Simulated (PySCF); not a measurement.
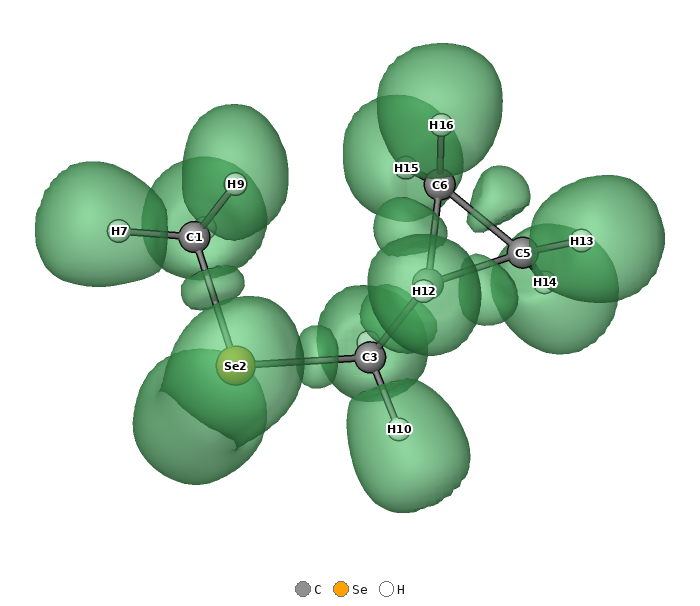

Figure. C5H10Se. Isosurface of the electron localisation function at 0.75 (green), seen at a tilt. Core shells and regions of very low density are left out.

Geometry: GFN2-xTB.

Method: B3LYP/def2-SVPD, SCF density, gas phase (PySCF).

```csv
atom,x (Å),y (Å),z (Å)
C,2.4405,0.3515,0.4230
Se,1.8713,-1.3526,-0.3426
C,-0.0036,-1.3332,0.2847
C,-0.8116,-0.2174,-0.3104
C,-2.1356,0.1299,0.3068
C,-0.9816,1.0767,0.4265
H,3.4956,0.4713,0.1940
H,2.2931,0.3256,1.4999
H,1.8667,1.1574,-0.0260
H,-0.3991,-2.3073,-0.0134
H,0.0189,-1.2765,1.3748
H,-0.7472,-0.1658,-1.3912
H,-2.9545,0.3900,-0.3460
H,-2.4394,-0.4136,1.1889
H,-0.5144,1.1777,1.3950
H,-1.0066,1.9953,-0.1405
```

What do the ELF domains correspond to?

The surface consists of four regions between bonded C–C atoms (shared pairs), two regions between bonded C–Se atoms (shared pairs), ten regions around hydrogen nuclei and one region wrapped around Se (its valence shell).

Values along some short contacts:
C–C (1.50 Å): the ELF peaks at about 0.90 between the atoms: localised, covalent bonding. C–Se (1.95 Å): the ELF peaks at about 0.90 between the atoms; a covalent bond.

The TDDFT B3LYP/def2-SVPD run behind this (16 atoms in its input) took 32 s on one thread (processor not recorded).
